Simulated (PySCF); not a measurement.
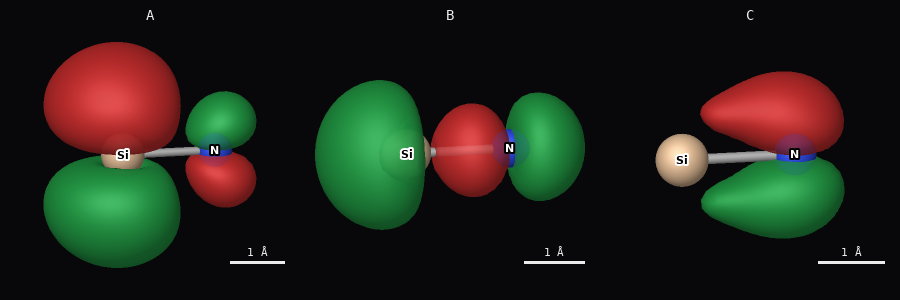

Figure. SiN (charge +1, triplet). Three frontier α-spin orbitals, each drawn at the value that holds 80 % of its norm (green and red are the two phases), in no order; of a degenerate pair one member is drawn.

Computed with PBE0/def2-TZVPPD, non-relativistic Hamiltonian with scalar-relativistic core potentials where named, at a bond length of 1.788 Å in PySCF.

Name the orbitals and rank them from lowest to highest energy.

Orbital C: π, occupied in this spin, −17.56 eV; mainly on N (85 %).
Orbital B: σ, occupied in this spin, −15.81 eV; shared between the atoms (Si 50 %, N 50 %).
Orbital A: π, empty in this spin, −9.93 eV; mainly on Si (90 %).
